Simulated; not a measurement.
## Run report: Cd2SeS, optical-spectrum calculation

The run: optical-spectrum calculation of Cd2SeS (P-4m2, 4 atoms in the cell). Method and program: DFT PBE, scalar-relativistic, plane waves, PAW, no spin polarisation.

The structure was made by a generator, so it may or may not be a known phase. Figures and captions count atoms from 1; the log counts them from 0 in places.

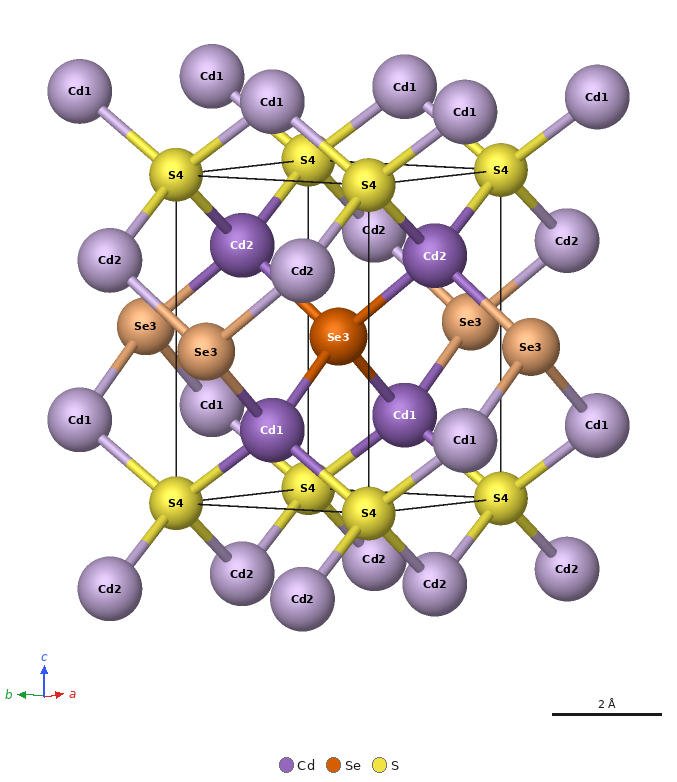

The structure as given in the input (ball-and-stick view of the cell of the calculation, seen at an oblique angle; neighbours outside the cell are drawn fainter; atoms are numbered from 1 in the order of the input). Near neighbours in the crystal (not all of them lie inside the picture): Cd has 2 S at 2.58 Å and 2 Se at 2.67 Å; Se has 4 Cd at 2.67 Å; S has 4 Cd at 2.58 Å.

Input file
```yaml
crystal:
  lattice:
    - [4.2891209219, 0.0, 0.0]
    - [0.0, 4.2891209219, 0.0]
    - [0.0, 0.0, 6.0480762074]
  atoms:
    - { symbol: Cd, position: [0.0, 0.5, 0.2379392533] }
    - { symbol: Cd, position: [0.5, 0.0, 0.7620607467] }
    - { symbol: Se, position: [0.5, 0.5, 0.5] }
    - { symbol: S, position: [0.0, 0.0, 0.0] }
basis:
  ecutwfc: 420
kpoints:
  mp_grid: { grid: [6, 6, 6] }
hamiltonian:
  xc: pbe
scf:
  occupations: { method: gaussian, width: 0.02 }
  n_extra_bands: 16
output:
  forces: false
  stress: false
  eigenvalues: true
  optics: { e_range: [0, 14], sigma: 0.1, nscf_kmesh: { grid: [9, 9, 9] } }
checkpoint:
  read: start.run
  write: ck
  compress: false
  write_wavefunctions: false
  write_every: 100000
```

Run on 1 thread of Intel Xeon (Granite Rapids), 176 GiB of memory available, shared host.

Command:
```bash
dft run input.yaml --threads 1 --pin off --max-ram 2560MiB --backend cpu --events-out ev --progress --plain --runs-dir out
```

The program's output
```
Warning: checkpoint.read: basis.xc_grid differs: saved 2, current 1 (points along each axis for each point of the dense box; where the key is left out runs that use forces, runs that use the stress, dielectric runs by a finite field, finite-displacement phonons, runs of phonons.displacement_patterns under a GGA or a meta-GGA, phonons by method: dfpt, dielectric runs by the response, runs on support functions, runs on PAW files under a meta-GGA or a hybrid on one, runs at kind: all_electron or under a hybrid on a GGA, runs under a text's formulas of a gradient, and runs on PAW files that evaluate rPW86 or Becke's exchange or LYP's correlation can take a finer level, which can go by the root key accuracy; a number is taken as typed: the saved number, typed, holds this deck to the state's level, where the deck is accepted there); the SCF iterates at this deck's level from the saved density; a trajectory continued from that state goes on on another energy surface; basis.xc_grid: 2, typed and accepted, keeps it on the saved one
scf.n_extra_bands = 16 over 31 filled bands (N_el = 62.0): the run solves 47 bands
Engine: dft, x86_64-unknown-linux-gnu
Pseudopotentials: kind: paw
Pseudopotential: Cd, paw, valence charge 20, recommended cutoff 420 eV (normal), Cd.paw
Pseudopotential: Se, paw, valence charge 16, recommended cutoff 420 eV (normal), Se.paw
Pseudopotential: S, paw, valence charge 6, recommended cutoff 420 eV (normal), S.paw
Functional definition: PBE
  parameter kappa = 0.804
  parameter beta = 0.06672455060314922
  exchange = pbe_x(kappa = kappa, mu = beta*pi^2/3)
  correlation = pbe_c(beta = beta)
Crystal: 4 atoms, lattice volume = 111.264 Å³
Basis set: ecut = 420 eV, 2173 PW (Γ)
Bands: 47, of which v1, the nominal top of the filled ones, is band 31 counted from 1 (30 counted from 0)
Symmetry: 8 space group operations
Space group: P-4m2 (ITA 115), of the structure as read, at distance tolerance 4.8e-5 Å
k-points: 40 of 216 (time reversal used)
Non-local potential: Cd, projectors of the file, l = 0: 3, l = 1: 2, l = 2: 2, l = 3: 1
Non-local potential: Se, projectors of the file, l = 0: 2, l = 1: 2, l = 2: 3, l = 3: 1
Non-local potential: S, projectors of the file, l = 0: 2, l = 1: 2, l = 2: 2
PAW form: soft (Blöchl's): semilocal exchange-correlation on the pseudo side does not see the compensation charge
PAW one-centre angular grid: Cd, 590 points (default); XC on 64 Gauss nodes
PAW one-centre angular grid: Se, 590 points (default); XC on 64 Gauss nodes
PAW one-centre angular grid: S, 110 points (default); XC on 64 Gauss nodes
Initial density: read from a saved state, or passed on in memory by an earlier SCF of this step, an earlier step, the calling program or the single point that the run made first
Initial wavefunctions: pseudopotential atomic-orbital guess
Functional: x = pbe(κ = 0.804, μ = 0.2195149727645171), c = pbe(β = 0.06672455060314922)
iter 1 solved again at ethr=1.56e-7 eV; its pass at ethr=3.10e-3 eV (dr2=9.66e-5 eV) is discarded
SCF iter   1: F=—  HF=-22882.598910 eV  |F-HF|=—  |Δ(HF+E_count)|=         —  Δρ=5.19e-6  dr2=2.53e-8  ethr=1.56e-7  ⟨swp⟩=5.2  Hψ=13156  notcnv=0
eigensolver tolerance schedule: the retry pair's looser diagonalisation over-reported the residual by 3824.18 of it (diagonalisation noise at 0.24 of the residual, at the tolerance the schedule requests for it); recorded, not acted on — ethr = c·dr2/N_el stays at c = 1.0e-1
preconditioner: auto → Resta (q_TF=auto, 2.475 Å⁻¹)  ε∞=3.0  [insulator: Δε(μ)=0.713 eV  Ē_g=14.999 eV  σ=0.020 eV  W_gap=1.00  n_scr=28 (ndim 8)  ℏωp=21.1 eV  f_vac=0.182  D(μ)=0.00/eV (n_scr^D=0)  ε∞_Penn≈3.0]
SCF iter   2: F=—  HF=-22882.598895 eV  |F-HF|=—  |Δ(HF+E_count)|=   1.57e-5  Δρ=2.09e-6  dr2=4.89e-9  ethr=4.07e-11  ⟨swp⟩=2.2  Hψ=3117  notcnv=0
SCF iter   3: F=—  HF=-22882.598895 eV  |F-HF|=—  |Δ(HF+E_count)|=   4.50e-9  Δρ=1.07e-6  dr2=1.62e-9  ethr=7.89e-12  ⟨swp⟩=2.0  Hψ=1996  notcnv=0
SCF iter   4: F=—  HF=-22882.598895 eV  |F-HF|=—  |Δ(HF+E_count)|=   3.01e-9  Δρ=2.77e-7  dr2=1.65e-10  ethr=2.62e-12  ⟨swp⟩=2.0  Hψ=2476  notcnv=0
SCF iter   5: F=—  HF=-22882.598895 eV  |F-HF|=—  |Δ(HF+E_count)|=  2.00e-10  Δρ=1.15e-7  dr2=2.11e-11  ethr=1.00e-12  ⟨swp⟩=2.0  Hψ=1961  notcnv=0
SCF iter   6: F=-22882.598895 eV  HF=-22882.598895 eV  |F-HF|=0.00e0  |Δ(HF+E_count)|=  3.64e-11  Δρ=3.12e-8  dr2=1.11e-12  ethr=1.00e-12  ⟨swp⟩=4.2  Hψ=3980  notcnv=0
SCF 1 converged in 6 iterations: F = -22882.598895 eV  dr2 = 1.11e-12
  greatest PAW one-centre occupation: 1.000 electrons in one spin orbital (limit 2), on the Cd atom at site 1 (counted from 0), in its partial waves of l = 0
NSCF: frozen V_eff on 75 k-points
Optics k sum: 0 of 75 k-points
Optics k sum: 4 of 75 k-points
Optics k sum: 8 of 75 k-points
Optics k sum: 12 of 75 k-points
Optics k sum: 15 of 75 k-points
Optics k sum: 19 of 75 k-points
Optics k sum: 23 of 75 k-points
Optics k sum: 27 of 75 k-points
Optics k sum: 30 of 75 k-points
Optics k sum: 34 of 75 k-points
Optics k sum: 38 of 75 k-points
Optics k sum: 42 of 75 k-points
Optics k sum: 45 of 75 k-points
Optics k sum: 49 of 75 k-points
Optics k sum: 53 of 75 k-points
Optics k sum: 57 of 75 k-points
Optics k sum: 60 of 75 k-points
Optics k sum: 64 of 75 k-points
Optics k sum: 68 of 75 k-points
Optics k sum: 72 of 75 k-points
Optics k sum: 75 of 75 k-points
Optics k sum: 0 of 75 k-points
Optics k sum: 4 of 75 k-points
Optics k sum: 8 of 75 k-points
Optics k sum: 12 of 75 k-points
Optics k sum: 15 of 75 k-points
Optics k sum: 19 of 75 k-points
Optics k sum: 23 of 75 k-points
Optics k sum: 27 of 75 k-points
Optics k sum: 30 of 75 k-points
Optics k sum: 34 of 75 k-points
Optics k sum: 38 of 75 k-points
Optics k sum: 42 of 75 k-points
Optics k sum: 45 of 75 k-points
Optics k sum: 49 of 75 k-points
Optics k sum: 53 of 75 k-points
Optics k sum: 57 of 75 k-points
Optics k sum: 60 of 75 k-points
Optics k sum: 64 of 75 k-points
Optics k sum: 68 of 75 k-points
Optics k sum: 72 of 75 k-points
Optics k sum: 75 of 75 k-points
NSCF: frozen V_eff on 1 k-points
NSCF: frozen V_eff on 1 k-points
NSCF: frozen V_eff on 1 k-points
NSCF: frozen V_eff on 1 k-points
NSCF: frozen V_eff on 1 k-points
SCF converged after 6 iterations
Free energy (F): -22882.598895 eV
Harris-Foulkes:  -22882.598895 eV  (|F-HF|=0.00e0)
Internal energy: -22882.598895 eV  (E = F + TS)
E sigma→0 (E₀):  -22882.598895 eV
Fermi energy:    6.904098 eV
--- Per-component energies (eV) ---
  E_band       = -1432.827120
  E_kinetic    = 1233.595675
  E_local      = -10702.079348  (includes V_loc(G=0)·N_el)
  E_nonlocal   = -500.003950
  E_hartree    = 5015.205756
  E_xc         = -553.913250
  E_vxc        = -627.633997  (∫ρ·V_xc dr)
  E_paw        = -10678.746030  (= ΣΔE_a)
  E_vpaw       = -867.116508  (= ΣTr[D̂ρ^β])
  E_aug_tail   = -0.000576  (compensation charges beyond the density's cutoff)
  E_ewald      = -6696.657171
  E_smearing   = -0.000000  (= −TS)
  E_closure    = 0.000000  (closes the sum)
  Σ components = -22882.598895   (vs F -22882.598895, Δ=0.00e0)
--- Band table (eV; the first three rows and the last of 40) ---
  k-point 0: bands = ["-94.8700", "-94.8699", "-55.9508", "-55.9508", "-55.9411", "-55.9407", "-55.9283", "-55.9283", "-39.8783", "-39.8777", "-39.8777", "-39.8665", "-39.8636", "-5.6783", "-5.2058", "-1.1542", "-1.1542", "-1.1506", "-0.9686", "-0.8914", "-0.8914", "-0.7895", "-0.7893", "-0.7249", "-0.4234", "2.7376", "4.7802", "4.7802", "6.5087", "6.5473", "6.5473", "7.2605", "9.9527", "10.4766", "12.7548", "12.7548", "12.7605", "15.4617", "16.6469", "16.6469", "16.8142", "17.5259", "17.6767", "18.8347", "19.0490", "19.0490", "19.0871"]
  k-point 1: bands = ["-94.8700", "-94.8699", "-55.9508", "-55.9508", "-55.9410", "-55.9408", "-55.9283", "-55.9283", "-39.8783", "-39.8777", "-39.8777", "-39.8665", "-39.8636", "-5.6472", "-5.2360", "-1.1393", "-1.1393", "-1.1322", "-0.9629", "-0.9110", "-0.9110", "-0.7951", "-0.7857", "-0.7287", "-0.5063", "2.9393", "4.8710", "4.8710", "5.8396", "6.4136", "6.4136", "7.9864", "10.0481", "10.5037", "12.4145", "12.9528", "12.9528", "15.1211", "16.1418", "16.1418", "16.6825", "17.3955", "17.5578", "18.7569", "19.2656", "19.2656", "19.5011"]
  k-point 2: bands = ["-94.8700", "-94.8699", "-55.9508", "-55.9508", "-55.9410", "-55.9408", "-55.9283", "-55.9283", "-39.8783", "-39.8777", "-39.8777", "-39.8665", "-39.8636", "-5.5633", "-5.3182", "-1.0979", "-1.0979", "-1.0757", "-0.9618", "-0.9618", "-0.9555", "-0.8097", "-0.7758", "-0.7388", "-0.6728", "3.4602", "4.9717", "5.1140", "5.1140", "6.0893", "6.0893", "8.9770", "10.1869", "10.6067", "11.7261", "13.4922", "13.4922", "14.6059", "15.2046", "15.2046", "15.4146", "17.6333", "18.5952", "18.6890", "19.9457", "19.9457", "19.9864"]
  k-point 39: bands = ["-94.8699", "-94.8699", "-55.9509", "-55.9509", "-55.9409", "-55.9409", "-55.9285", "-55.9284", "-39.8782", "-39.8777", "-39.8777", "-39.8663", "-39.8636", "-5.2379", "-5.1787", "-0.9941", "-0.9719", "-0.9719", "-0.9286", "-0.8194", "-0.8194", "-0.7801", "-0.7801", "-0.3291", "-0.2883", "2.7981", "2.7981", "4.4105", "4.4979", "4.4979", "4.5676", "11.4913", "11.4913", "11.8050", "11.8876", "13.2099", "13.3539", "14.3730", "14.3730", "16.9058", "16.9058", "18.8302", "18.9023", "19.2626", "19.2626", "19.9930", "20.1378"]
```

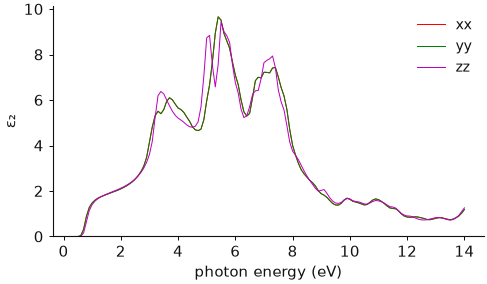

Imaginary part of the dielectric function from interband transitions of independent particles. Its largest value, about 9.5 on average over the axes, is at 5.5 eV.

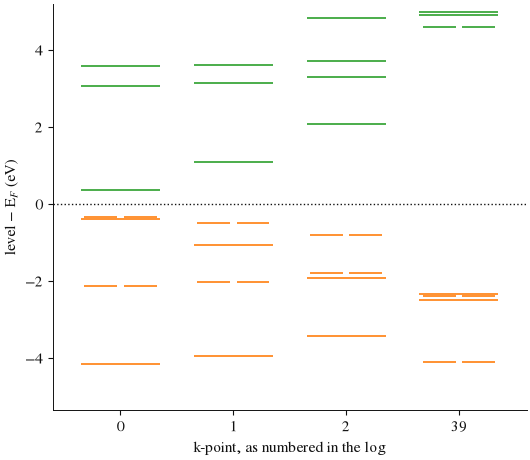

Kohn–Sham levels near the Fermi level (dotted) at the few k-points that the log prints; levels within 0.02 eV of each other stand side by side. Among these points the highest filled and lowest empty levels are 0.71 eV apart, which is the gap on the mesh.

Results in brief

- outcome: converged
- space group (tolerance 0.01 Å): P-4m2 (115)
- electrons treated: 62
- free energy: −22882.5989 eV
- Fermi energy: 6.904 eV
- gap on the k-point mesh: 0.71 eV
- wall time: 90 s
- peak memory: 1.4 GiB
